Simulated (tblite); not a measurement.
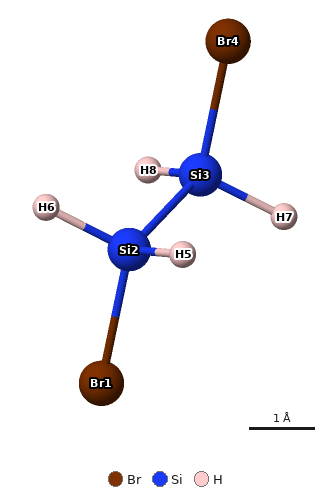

The input geometry (ball-and-stick view, seen at a tilt; atoms are numbered from 1 in the order of the input). Bond lengths as drawn: Br–Si 2.21 to 2.22 Å, H–Si 1.49 to 1.51 Å and Si–Si 2.28 Å.

**Geometry relaxation, with input and output: Si₂H₄Br₂**

The run: geometry relaxation of Si₂H₄Br₂, SMILES Br[SiH2][SiH2]Br. Method and program: GFN2-xTB geometry optimisation, gas phase (tblite 0.8.0).

Log
```
step      E/eV     max force
  0    -374.18360    1.200
  1    -374.23118    0.688
  2    -374.25791    0.270
  3    -374.26264    0.247
  4    -374.28195    0.291
  5    -374.28416    0.213
  6    -374.28805    0.108
  7    -374.28887    0.096
  8    -374.29000    0.062
  9    -374.29029    0.046
 10    -374.29055    0.043
 11    -374.29085    0.059
 12    -374.29126    0.077
 13    -374.29154    0.053
 14    -374.29163    0.018
 15    -374.29165    0.010
```

Trajectory as extended XYZ (Å, eV, eV/Å), 16 frames, from step=0 to step=15
```
8
Properties=species:S:1:pos:R:3:forces:R:3 step=0 energy=-374.18360
Br    2.4914    1.2073   -0.6397   -0.0390  -0.0600   0.0220
Si    1.0849   -0.3501    0.0846    0.2110  -0.9930   0.6400
Si   -1.0815    0.3506   -0.0945   -0.1350   1.0500  -0.4260
Br   -2.4845   -1.2031    0.6267   -0.0110  -0.0020   0.0050
H     1.4328   -0.6498    1.5201    0.0070   0.2140  -0.7310
H     1.3185   -1.5894   -0.7075    0.1030   0.4810   0.2150
H    -1.3238    1.5914    0.6976   -0.0770  -0.5130  -0.2250
H    -1.4287    0.6524   -1.5119   -0.0580  -0.1770   0.5000
8
Properties=species:S:1:pos:R:3:forces:R:3 step=1 energy=-374.23118
Br    2.4908    1.2065   -0.6394   -0.0930  -0.1320   0.0580
Si    1.0879   -0.3643    0.0937    0.0050  -0.5690   0.3860
Si   -1.0835    0.3656   -0.1006    0.0450   0.5900  -0.2490
Br   -2.4847   -1.2031    0.6268    0.0580   0.0870  -0.0360
H     1.4329   -0.6467    1.5096    0.0750   0.1370  -0.4400
H     1.3200   -1.5825   -0.7044    0.1320   0.2890   0.1140
H    -1.3249    1.5841    0.6944   -0.1160  -0.2900  -0.1030
H    -1.4295    0.6499   -1.5048   -0.1080  -0.1120   0.2690
8
Properties=species:S:1:pos:R:3:forces:R:3 step=2 energy=-374.25791
Br    2.4877    1.2020   -0.6374   -0.1480  -0.2050   0.0960
Si    1.0884   -0.3848    0.1076   -0.2150   0.0250  -0.0550
Si   -1.0822    0.3869   -0.1095    0.2130  -0.0400  -0.0050
Br   -2.4827   -1.2002    0.6256    0.1340   0.1830  -0.0800
H     1.4354   -0.6418    1.4938    0.1890   0.0120   0.0880
H     1.3246   -1.5721   -0.7003    0.1670  -0.0080  -0.0490
H    -1.3289    1.5736    0.6906   -0.1660   0.0520   0.0920
H    -1.4332    0.6459   -1.4950   -0.1750  -0.0180  -0.0870
8
Properties=species:S:1:pos:R:3:forces:R:3 step=3 energy=-374.26264
Br    2.4854    1.1989   -0.6360   -0.1360  -0.1870   0.0870
Si    1.0856   -0.3864    0.1080   -0.1600   0.0200  -0.0390
Si   -1.0793    0.3884   -0.1104    0.1490  -0.0220  -0.0060
Br   -2.4808   -1.1976    0.6244    0.1270   0.1710  -0.0740
H     1.4382   -0.6412    1.4936    0.1770   0.0080   0.0840
H     1.3272   -1.5713   -0.7005    0.1580  -0.0230  -0.0530
H    -1.3315    1.5734    0.6915   -0.1530   0.0480   0.0830
H    -1.4359    0.6453   -1.4953   -0.1620  -0.0150  -0.0810
8
Properties=species:S:1:pos:R:3:forces:R:3 step=4 energy=-374.28195
Br    2.4661    1.1721   -0.6236   -0.0030  -0.0030   0.0020
Si    1.0663   -0.4000    0.1134    0.2020  -0.0590   0.0540
Si   -1.0600    0.4024   -0.1182   -0.2720   0.1000  -0.0250
Br   -2.4635   -1.1741    0.6143    0.0360   0.0370  -0.0150
H     1.4625   -0.6365    1.4926    0.0770  -0.0300   0.0690
H     1.3506   -1.5662   -0.7040    0.0800  -0.1060  -0.0560
H    -1.3538    1.5714    0.6991   -0.0560   0.0380   0.0150
H    -1.4591    0.6403   -1.4980   -0.0640   0.0230  -0.0440
8
Properties=species:S:1:pos:R:3:forces:R:3 step=5 energy=-374.28416
Br    2.4640    1.1693   -0.6223    0.0200   0.0230  -0.0110
Si    1.0670   -0.4025    0.1148    0.1420  -0.0510   0.0380
Si   -1.0616    0.4054   -0.1195   -0.1990   0.0740  -0.0200
Br   -2.4612   -1.1711    0.6130    0.0090   0.0080  -0.0020
H     1.4661   -0.6363    1.4932    0.0710  -0.0360   0.0750
H     1.3541   -1.5669   -0.7051    0.0690  -0.1010  -0.0450
H    -1.3569    1.5716    0.7000   -0.0530   0.0520   0.0170
H    -1.4624    0.6400   -1.4988   -0.0590   0.0310  -0.0520
8
Properties=species:S:1:pos:R:3:forces:R:3 step=6 energy=-374.28805
Br    2.4601    1.1637   -0.6197    0.0680   0.0760  -0.0350
Si    1.0704   -0.4090    0.1183   -0.0270  -0.0540   0.0120
Si   -1.0685    0.4132   -0.1227    0.0300   0.0290  -0.0190
Br   -2.4561   -1.1645    0.6102   -0.0640  -0.0690   0.0340
H     1.4766   -0.6373    1.4976    0.0420  -0.0410   0.0360
H     1.3643   -1.5716   -0.7087    0.0370  -0.0460   0.0090
H    -1.3659    1.5743    0.7031   -0.0410   0.0610   0.0040
H    -1.4720    0.6406   -1.5027   -0.0440   0.0430  -0.0420
8
Properties=species:S:1:pos:R:3:forces:R:3 step=7 energy=-374.28887
Br    2.4606    1.1639   -0.6198    0.0570   0.0620  -0.0280
Si    1.0713   -0.4112    0.1192   -0.0460  -0.0380   0.0040
Si   -1.0702    0.4154   -0.1236    0.0650   0.0140  -0.0140
Br   -2.4561   -1.1643    0.6102   -0.0630  -0.0650   0.0320
H     1.4795   -0.6383    1.4993    0.0330  -0.0380   0.0150
H     1.3670   -1.5736   -0.7094    0.0290  -0.0270   0.0240
H    -1.3683    1.5760    0.7038   -0.0370   0.0500  -0.0060
H    -1.4747    0.6415   -1.5043   -0.0390   0.0420  -0.0270
8
Properties=species:S:1:pos:R:3:forces:R:3 step=8 energy=-374.29000
Br    2.4624    1.1656   -0.6206    0.0170   0.0150  -0.0060
Si    1.0719   -0.4153    0.1208   -0.0300   0.0060  -0.0080
Si   -1.0716    0.4191   -0.1254    0.0610  -0.0120   0.0000
Br   -2.4576   -1.1655    0.6109   -0.0340  -0.0290   0.0150
H     1.4847   -0.6407    1.5021    0.0150  -0.0310  -0.0250
H     1.3720   -1.5774   -0.7099    0.0170   0.0010   0.0440
H    -1.3731    1.5797    0.7046   -0.0240   0.0160  -0.0300
H    -1.4798    0.6440   -1.5073   -0.0230   0.0350   0.0110
8
Properties=species:S:1:pos:R:3:forces:R:3 step=9 energy=-374.29029
Br    2.4634    1.1666   -0.6210   -0.0010  -0.0060   0.0030
Si    1.0716   -0.4163    0.1211   -0.0030   0.0220  -0.0100
Si   -1.0708    0.4198   -0.1258    0.0250  -0.0180   0.0060
Br   -2.4587   -1.1665    0.6115   -0.0130  -0.0060   0.0040
H     1.4862   -0.6419    1.5023    0.0110  -0.0280  -0.0330
H     1.3735   -1.5784   -0.7091    0.0150   0.0030   0.0430
H    -1.3746    1.5809    0.7042   -0.0170   0.0020  -0.0380
H    -1.4814    0.6453   -1.5078   -0.0160   0.0310   0.0250
8
Properties=species:S:1:pos:R:3:forces:R:3 step=10 energy=-374.29055
Br    2.4641    1.1672   -0.6213   -0.0130  -0.0180   0.0090
Si    1.0713   -0.4166    0.1211    0.0240   0.0290  -0.0090
Si   -1.0697    0.4199   -0.1260   -0.0190  -0.0200   0.0090
Br   -2.4599   -1.1676    0.6120    0.0080   0.0160  -0.0070
H     1.4874   -0.6435    1.5017    0.0080  -0.0240  -0.0310
H     1.3747   -1.5789   -0.7076    0.0130   0.0000   0.0360
H    -1.3760    1.5819    0.7030   -0.0120  -0.0080  -0.0400
H    -1.4828    0.6470   -1.5076   -0.0100   0.0250   0.0330
8
Properties=species:S:1:pos:R:3:forces:R:3 step=11 energy=-374.29085
Br    2.4647    1.1676   -0.6214   -0.0180  -0.0220   0.0110
Si    1.0713   -0.4163    0.1209    0.0400   0.0280  -0.0070
Si   -1.0687    0.4197   -0.1260   -0.0550  -0.0190   0.0110
Br   -2.4612   -1.1684    0.6125    0.0250   0.0320  -0.0140
H     1.4890   -0.6458    1.5004    0.0060  -0.0190  -0.0230
H     1.3765   -1.5796   -0.7050    0.0120  -0.0040   0.0250
H    -1.3780    1.5828    0.7008   -0.0060  -0.0140  -0.0370
H    -1.4847    0.6494   -1.5066   -0.0040   0.0180   0.0350
8
Properties=species:S:1:pos:R:3:forces:R:3 step=12 energy=-374.29126
Br    2.4653    1.1677   -0.6213   -0.0140  -0.0150   0.0080
Si    1.0720   -0.4154    0.1205    0.0380   0.0170  -0.0020
Si   -1.0683    0.4190   -0.1259   -0.0750  -0.0140   0.0100
Br   -2.4624   -1.1688    0.6129    0.0360   0.0400  -0.0180
H     1.4918   -0.6496    1.4980    0.0040  -0.0100  -0.0080
H     1.3798   -1.5808   -0.7008    0.0080  -0.0080   0.0090
H    -1.3812    1.5840    0.6968    0.0010  -0.0160  -0.0260
H    -1.4879    0.6534   -1.5047    0.0020   0.0070   0.0290
8
Properties=species:S:1:pos:R:3:forces:R:3 step=13 energy=-374.29154
Br    2.4653    1.1674   -0.6211   -0.0040  -0.0010   0.0010
Si    1.0731   -0.4146    0.1201    0.0140   0.0020   0.0010
Si   -1.0692    0.4183   -0.1257   -0.0520  -0.0080   0.0060
Br   -2.4626   -1.1683    0.6128    0.0280   0.0280  -0.0130
H     1.4944   -0.6528    1.4962    0.0020  -0.0030   0.0030
H     1.3826   -1.5820   -0.6974    0.0030  -0.0080  -0.0020
H    -1.3839    1.5847    0.6934    0.0040  -0.0110  -0.0110
H    -1.4906    0.6567   -1.5028    0.0040   0.0000   0.0160
8
Properties=species:S:1:pos:R:3:forces:R:3 step=14 energy=-374.29163
Br    2.4651    1.1671   -0.6210    0.0030   0.0070  -0.0030
Si    1.0736   -0.4143    0.1200   -0.0060  -0.0050   0.0020
Si   -1.0704    0.4180   -0.1256   -0.0170  -0.0040   0.0020
Br   -2.4621   -1.1675    0.6124    0.0120   0.0100  -0.0050
H     1.4953   -0.6538    1.4957    0.0000   0.0000   0.0050
H     1.3837   -1.5825   -0.6965    0.0010  -0.0040  -0.0030
H    -1.3848    1.5848    0.6922    0.0030  -0.0030  -0.0030
H    -1.4915    0.6577   -1.5020    0.0020   0.0000   0.0050
8
Properties=species:S:1:pos:R:3:forces:R:3 step=15 energy=-374.29165
Br    2.4651    1.1671   -0.6210    0.0020   0.0060  -0.0020
Si    1.0736   -0.4144    0.1201   -0.0090  -0.0040   0.0010
Si   -1.0709    0.4179   -0.1255   -0.0010  -0.0010   0.0010
Br   -2.4616   -1.1671    0.6122    0.0050   0.0020  -0.0010
H     1.4953   -0.6537    1.4959    0.0000   0.0000   0.0020
H     1.3837   -1.5826   -0.6967    0.0010  -0.0020  -0.0010
H    -1.3847    1.5846    0.6923    0.0020   0.0000  -0.0010
H    -1.4913    0.6576   -1.5019    0.0010   0.0010   0.0020
```

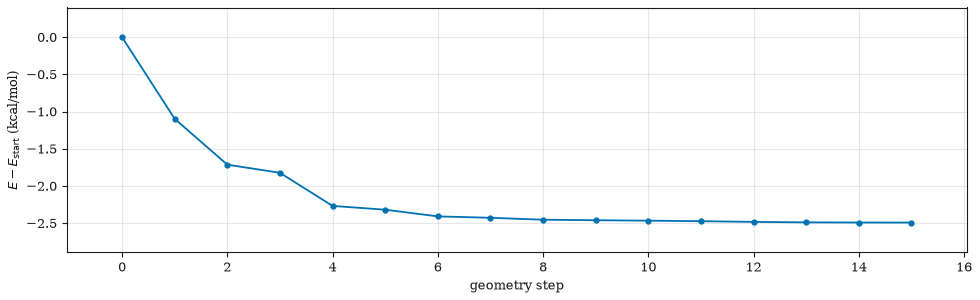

Progress of the relaxation, step by step (steps are counted from 0).

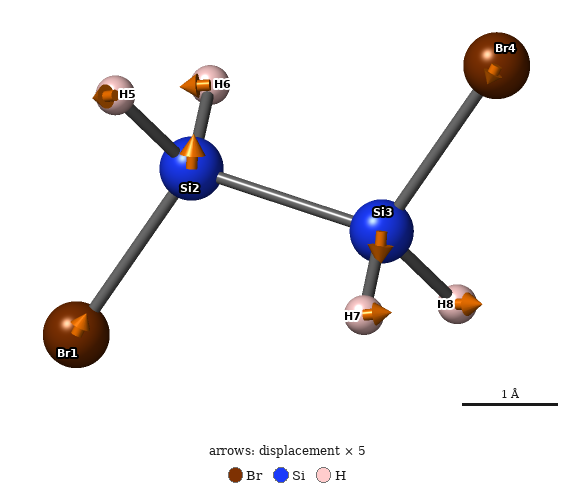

The starting structure with the displacements as orange arrows, magnified 5 times (ball-and-stick view, seen at a tilt). The two geometries are laid on each other by the best rigid fit. The energy falls by 2.49 kcal/mol in 15 geometry steps. The largest force component goes from 1.1 to 0.009 eV/Å. The largest move after the best rigid fit is that of Si3, 0.075 Å. By element the largest moves are Si 0.075 Å, H 0.067 Å, Br 0.052 Å. Among the contacts that change: Si2–H5 1.507 → 1.459 Å, Si2–H6 1.489 → 1.459 Å, Si2–Si3 2.284 → 2.313 Å, Si3–Br4 2.214 → 2.234 Å. Among the angles that change: Si3–Si2–H5 110.8° → 115.3°, Br1–Si2–Si3 111.1° → 106.7°, Si2–Si3–H7 111.6° → 115.3°. (Atoms are counted from 1 in the order of the input.)

The run was set up as follows.

The input
```
{"job": {"kind": "relax", "xc": "GFN2-xTB", "basis": "xTB"}, "charge": 0, "multiplicity": 1}
Br     2.491400     1.207300    -0.639700
Si     1.084900    -0.350100     0.084600
Si    -1.081500     0.350600    -0.094500
Br    -2.484500    -1.203100     0.626700
H      1.432800    -0.649800     1.520100
H      1.318500    -1.589400    -0.707500
H     -1.323800     1.591400     0.697600
H     -1.428700     0.652400    -1.511900
```

The first line tells a small driver script what to run in tblite; the rest is the geometry in Å.

Run as:
```bash
OMP_NUM_THREADS=1 python <driver script> task.json out
```

Results in brief

| quantity | value |
| --- | --- |
| outcome | converged |
| total energy | −374.2916 eV |
| hardware | 1 CPU thread, shared host |
| peak memory | 0.17 GiB |
